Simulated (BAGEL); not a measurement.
# B2PH7 (SMILES B[PH2+][BH3-]) at HF/3-21G (density fitting with qzvpp-jkfit)

Aim: the vertical ionisation energy of B2PH7 at HF/3-21G (density fitting with qzvpp-jkfit), from 2 runs. 

The calculation is run with BAGEL 1.2.2.

1 further run of the same task is left out (it didn't finish).

### 1 The system as given

B2PH7: 10 atoms, total charge 0, spin state singlet. SMILES: `B[PH2+][BH3-]`. The shape is that of a GFN2-xTB optimisation.

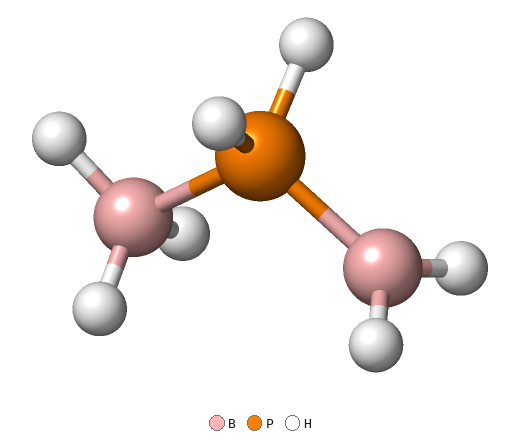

Viewed from a chosen angle; boron pink, phosphorus orange, hydrogen white.

### 2 The energy at HF/3-21G (density fitting with qzvpp-jkfit)

The input, hf.json:

```json
{ "bagel" : [

{
  "title" : "molecule",
  "basis" : "3-21g",
  "df_basis" : "qzvpp-jkfit",
  "angstrom" : true,
  "geometry" : [
    { "atom" : "B", "xyz" : [   -1.337570,    0.322430,   -1.001140 ] },
    { "atom" : "P", "xyz" : [    0.153200,    0.715070,   -0.005340 ] },
    { "atom" : "B", "xyz" : [    0.882520,   -0.916050,    0.770480 ] },
    { "atom" : "H", "xyz" : [   -2.380750,    0.267450,   -0.477810 ] },
    { "atom" : "H", "xyz" : [   -1.215440,    0.004950,   -2.117760 ] },
    { "atom" : "H", "xyz" : [   -0.139400,    1.691490,    0.929760 ] },
    { "atom" : "H", "xyz" : [    1.062190,    1.429400,   -0.765390 ] },
    { "atom" : "H", "xyz" : [    1.832650,   -0.554150,    1.387120 ] },
    { "atom" : "H", "xyz" : [    0.000570,   -1.351600,    1.443890 ] },
    { "atom" : "H", "xyz" : [    1.142040,   -1.608990,   -0.163820 ] }
  ]
},
{ "title" : "hf" },
{ "title" : "print", "file" : "orbitals.molden", "orbitals" : true }

]}
```

Launch:

```sh
$ BAGEL_NUM_THREADS=1 BAGEL hf.json > hf.out
```

Standard output:

```text
* using 1 threads per process

  ===============================================================
  ===============================================================

  *** Geometry ***

  { "atom" : "B", "xyz" : [     -2.527641,      0.609304,     -1.891880 ] },
  { "atom" : "P", "xyz" : [      0.289506,      1.351286,     -0.010091 ] },
  { "atom" : "B", "xyz" : [      1.667721,     -1.731084,      1.455996 ] },
  { "atom" : "H", "xyz" : [     -4.498965,      0.505407,     -0.902930 ] },
  { "atom" : "H", "xyz" : [     -2.296849,      0.009354,     -4.001986 ] },
  { "atom" : "H", "xyz" : [     -0.263428,      3.196453,      1.756992 ] },
  { "atom" : "H", "xyz" : [      2.007248,      2.701175,     -1.446377 ] },
  { "atom" : "H", "xyz" : [      3.463207,     -1.047192,      2.621277 ] },
  { "atom" : "H", "xyz" : [      0.001077,     -2.554154,      2.728557 ] },
  { "atom" : "H", "xyz" : [      2.158143,     -3.040550,     -0.309575 ] },

  Number of auxiliary basis functions:      404

  Since a DF basis is specified, we compute 2- and 3-index integrals:
    o Being stored without compression. Storage requirement is 0.007 GB

  Number of basis functions:       45
  Number of electrons      :       32

    * METHOD: MOLECULE                             0.11

  *** RHF ***

  === Nuclear Repulsion ===
    95.7488727379

      * DIIS with orbital gradients will be used.

  === RHF iteration (3-21g) ===
      0       -391.99896321          0.01494145           0.02
      1       -392.05320299          0.00373801           0.02
      2       -392.05709858          0.00111625           0.02
      3       -392.05749652          0.00016902           0.02
      4       -392.05751181          0.00004149           0.02
      5       -392.05751276          0.00001189           0.02
      6       -392.05751283          0.00000269           0.02
      7       -392.05751283          0.00000046           0.02
      8       -392.05751283          0.00000011           0.02
      9       -392.05751283          0.00000003           0.02
     10       -392.05751283          0.00000001           0.02
    * SCF iteration converged.

    * Permanent dipole moment:
           (    0.846023,    -1.478458,     0.835684) a.u.

    * METHOD: HF                                   0.26

    * METHOD: PRINT                                0.01

  ===============================================================
```

Run time: 0.5 s. Hardware: 1 thread of Arm Neoverse V1, shared host.

### 3 The doublet cation, same level

The input, input.json:

```json
{ "bagel": [

{
  "title": "molecule",
  "basis": "3-21g",
  "df_basis": "qzvpp-jkfit",
  "angstrom": true,
  "geometry": [
    { "atom": "B", "xyz": [   -1.337570,    0.322430,   -1.001140 ] },
    { "atom": "P", "xyz": [    0.153200,    0.715070,   -0.005340 ] },
    { "atom": "B", "xyz": [    0.882520,   -0.916050,    0.770480 ] },
    { "atom": "H", "xyz": [   -2.380750,    0.267450,   -0.477810 ] },
    { "atom": "H", "xyz": [   -1.215440,    0.004950,   -2.117760 ] },
    { "atom": "H", "xyz": [   -0.139400,    1.691490,    0.929760 ] },
    { "atom": "H", "xyz": [    1.062190,    1.429400,   -0.765390 ] },
    { "atom": "H", "xyz": [    1.832650,   -0.554150,    1.387120 ] },
    { "atom": "H", "xyz": [    0.000570,   -1.351600,    1.443890 ] },
    { "atom": "H", "xyz": [    1.142040,   -1.608990,   -0.163820 ] }
  ]
},
{ "title": "uhf", "charge": 1, "nopen": 1 },
{ "title": "print", "file": "orbitals.molden", "orbitals": true }

]}
```

Launch:

```sh
$ BAGEL_NUM_THREADS=1 BAGEL input.json > input.out
```

Standard output:

```text
* using 1 threads per process

  ===============================================================
  ===============================================================

  *** Geometry ***

  { "atom" : "B", "xyz" : [     -2.527641,      0.609304,     -1.891880 ] },
  { "atom" : "P", "xyz" : [      0.289506,      1.351286,     -0.010091 ] },
  { "atom" : "B", "xyz" : [      1.667721,     -1.731084,      1.455996 ] },
  { "atom" : "H", "xyz" : [     -4.498965,      0.505407,     -0.902930 ] },
  { "atom" : "H", "xyz" : [     -2.296849,      0.009354,     -4.001986 ] },
  { "atom" : "H", "xyz" : [     -0.263428,      3.196453,      1.756992 ] },
  { "atom" : "H", "xyz" : [      2.007248,      2.701175,     -1.446377 ] },
  { "atom" : "H", "xyz" : [      3.463207,     -1.047192,      2.621277 ] },
  { "atom" : "H", "xyz" : [      0.001077,     -2.554154,      2.728557 ] },
  { "atom" : "H", "xyz" : [      2.158143,     -3.040550,     -0.309575 ] },

  Number of auxiliary basis functions:      404

  Since a DF basis is specified, we compute 2- and 3-index integrals:
    o Being stored without compression. Storage requirement is 0.007 GB

  Number of basis functions:       45
  Number of electrons      :       32

    * METHOD: MOLECULE                             0.11

  *** Open-shell HF ***

  === Nuclear Repulsion ===
    95.7488727379

      * DIIS with orbital gradients will be used.

  === UHF iteration (3-21g) ===
      0       -391.56176090          0.03286160           0.03
      1       -391.65373423          0.01172270           0.03
      2       -391.66820629          0.00504268           0.03
      3       -391.67280016          0.00338143           0.03
      4       -391.67702688          0.00219463           0.03
      5       -391.67953442          0.00129137           0.03
      6       -391.68029381          0.00114481           0.03
      7       -391.68102680          0.00106429           0.03
      8       -391.68269698          0.00082800           0.03
      9       -391.68388727          0.00054901           0.03
     10       -391.68340933          0.00096718           0.03
     11       -391.68415771          0.00021839           0.03
     12       -391.68418547          0.00019006           0.03
     13       -391.68420288          0.00003598           0.03
     14       -391.68420357          0.00002918           0.04
     15       -391.68420409          0.00000488           0.03
     16       -391.68420414          0.00000167           0.03
     17       -391.68420415          0.00000065           0.03
     18       -391.68420415          0.00000039           0.03
     19       -391.68420415          0.00000021           0.03
     20       -391.68420415          0.00000013           0.03
     21       -391.68420415          0.00000009           0.03
     22       -391.68420415          0.00000008           0.03
     23       -391.68420415          0.00000005           0.03
     24       -391.68420415          0.00000003           0.03
     25       -391.68420415          0.00000002           0.03
     26       -391.68420415          0.00000001           0.03
    * SCF iteration converged.

    * S^2 (UHF) is 0.7587

    * Permanent dipole moment:
           (   -0.563800,    -0.322451,    -0.347552) a.u.

    * METHOD: UHF                                  0.96

    * METHOD: PRINT                                0.01

  ===============================================================
```

Run time: 1.2 s. Hardware: 1 thread of Arm Neoverse V1, shared host.

### 4 Outcome

At HF/3-21G (density fitting with qzvpp-jkfit):

| quantity | value |
| --- | --- |
| singlet B2PH7: total energy | -392.05751 Eh |
| singlet B2PH7: dipole moment | 4.82 D |
| singlet B2PH7: HOMO energy | -11.46 eV |
| singlet B2PH7: LUMO energy | 0.94 eV |
| singlet B2PH7: HOMO–LUMO gap | 12.40 eV |
| doublet cation: total energy | -391.68420 Eh |
| doublet cation: ⟨S²⟩ | 0.759 |
| vertical ionisation energy (to the doublet cation) | 10.158 eV |

**Reading.** Removing an electron at fixed nuclei costs 10.16 eV (980 kJ/mol). −ε(HOMO) before ionisation, 11.46 eV, is 1.30 eV above this ionisation energy.
